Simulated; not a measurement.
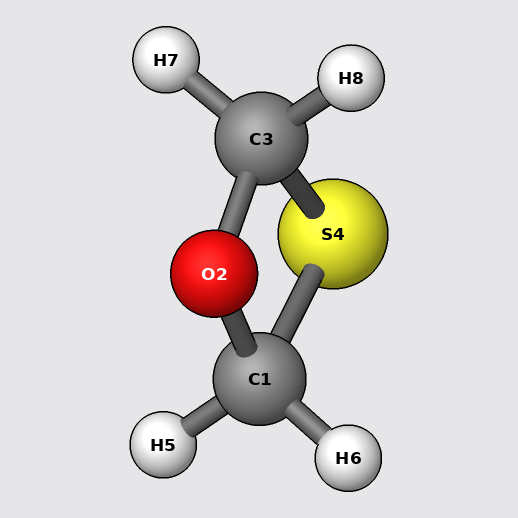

The questions are on Mulliken charges. The computed structure is the end point of a PBE-D4/def2-SVP optimisation. No frequency run is at hand to confirm it as a minimum. Properties computed with RKS PBE-D4/def2-SVP.

Q: Which atom carries the highest charge (most positive or least negative)?

A: C1, C3 (0.11 e).

Q: And the lowest?

A: O2 (−0.35 e).

Give the Mulliken charges atom by atom.

| atom | value (e) |
| --- | --- |
| C1 | 0.11 |
| O2 | −0.35 |
| C3 | 0.11 |
| S4 | −0.14 |
| H5 | 0.07 |
| H6 | 0.07 |
| H7 | 0.07 |
| H8 | 0.07 |

Mulliken values depend strongly on the basis set and can even reverse the polarity of a bond.

Run time: the run behind this (8 atoms in its input) took 5.5 s on 2 threads of Intel Xeon Platinum 8581C. The host was shared, so the time is rough. The program was a development build.
